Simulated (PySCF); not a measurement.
**Atomic calculation, with input and output: Es²⁺**

Es²⁺, configuration 1s2 2s2 2p6 3s2 3p6 3d10 4s2 4p6 4d10 4f14 5s2 5p6 5d10 5f10 6s2 6p6 7s1, multiplicity 4. Computed at this level: unrestricted M06-2X, cc-pVDZ-X2C, spin-free X2C-1e, Gaussian nucleus (PySCF).

## The input
```python
from pyscf import gto, scf, dft, mp, cc
import basis_set_exchange as bse
mol = gto.M(atom="Es 0 0 0", charge=2, spin=3, symmetry="D2h",
            basis=gto.basis.parse(bse.get_basis("cc-pVDZ-X2C", elements=["Es"], fmt="nwchem")),
            nucmod="G")
mf = dft.UKS(mol, xc="M062X").sfx2c1e()
mf.irrep_nelec = {'Ag': (12, 13), 'B1g': (3, 3), 'B2g': (3, 3), 'B3g': (3, 3), 'Au': (2, 1), 'B1u': (9, 7), 'B2u': (9, 9), 'B3u': (9, 8)}
mf.kernel()
```

The script is an equivalent of what the driver set up; the driver started from orbitals of its own, so the log can be shorter than this script's would be, and it computed the properties (radii, ⟨L²⟩, response) afterwards. It held the occupations shell by shell, which the script's counts by irreducible representation don't always enforce.

## Log (extracts)
```
damping factor = 0
level_shift factor = 0
DIIS = <class 'pyscf.scf.diis.CDIIS'>
diis_start_cycle = 1
diis_space = 10
diis_damp = 0
SCF conv_tol = 1e-09
SCF conv_tol_grad = None
number electrons alpha = 50  beta = 47
XC functionals = M062X
    Y. Zhao and D. G. Truhlar.,  Theor. Chem. Acc. 120, 215 (2008)
    Y. Zhao and D. G. Truhlar.,  Theor. Chem. Acc. 120, 215 (2008)
cycle= 1 E= -33830.8828300933  delta_E= -0.0167  |g|= 0.0533  |ddm|= 0.42
cycle= 2 E= -33830.8830478335  delta_E= -0.000218  |g|= 0.0381  |ddm|= 0.119
cycle= 3 E= -33830.8832266329  delta_E= -0.000179  |g|= 0.0103  |ddm|= 0.0258
cycle= 4 E= -33830.883242284  delta_E= -1.57e-05  |g|= 0.000608  |ddm|= 0.0122
cycle= 5 E= -33830.8832424482  delta_E= -1.64e-07  |g|= 7.18e-05  |ddm|= 0.000961
cycle= 6 E= -33830.883242457  delta_E= -8.77e-09  |g|= 3.09e-05  |ddm|= 0.000252
cycle= 7 E= -33830.8832424616  delta_E= -4.57e-09  |g|= 2.73e-05  |ddm|= 0.000127
cycle= 8 E= -33830.883242471  delta_E= -9.45e-09  |g|= 2.47e-05  |ddm|= 0.000283
cycle= 9 E= -33830.8832425102  delta_E= -3.92e-08  |g|= 7.66e-06  |ddm|= 0.00191
cycle= 10 E= -33830.8832425136  delta_E= -3.32e-09  |g|= 1.22e-06  |ddm|= 0.000685
cycle= 11 E= -33830.8832425136  delta_E= -5.09e-11  |g|= 2.15e-07  |ddm|= 5.91e-05
converged SCF energy = -33830.8832425136  <S^2> = 4.7533105  2S+1 = 4.4736162
```

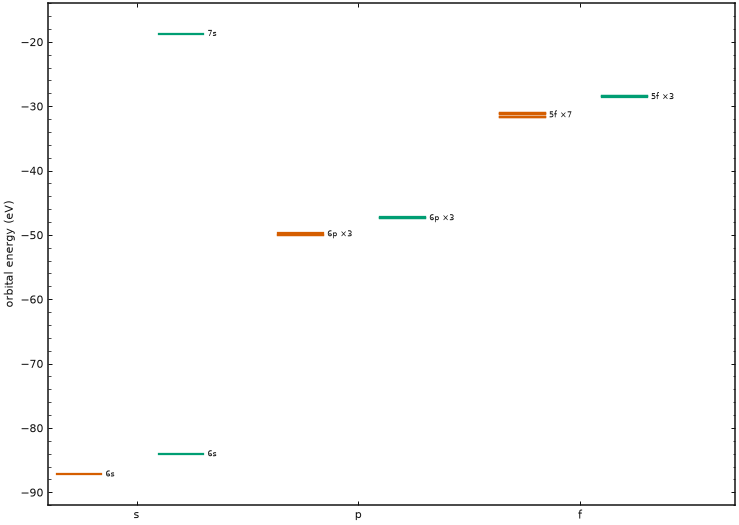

Figure 1. Orbital energies of the mean field, from the top down to −87.2 eV, by angular momentum, α spin at the left of each column and β at the right; ×n counts the orbitals under one label. The highest filled orbital is 7s β at −18.8 eV, the lowest empty one f β at −17.5 eV.

## Results in brief

| quantity | value |
| --- | --- |
| outcome | converged |
| total energy | −33830.8832 hartree |
| ⟨S²⟩ | 4.753 |
| ⟨L²⟩ | 34.00 |
| SCF iterations | 11 |
| hardware | 1 CPU thread, shared host |
| CPU time | 8.9 s (integrals apart) |

## Remarks

This is not the ground configuration of the species. ⟨S²⟩ is 4.75 where a pure state of this multiplicity has 3.75, so the determinant is spin-contaminated. ⟨L²⟩ departs from that of the intended term, so the determinant mixes terms.
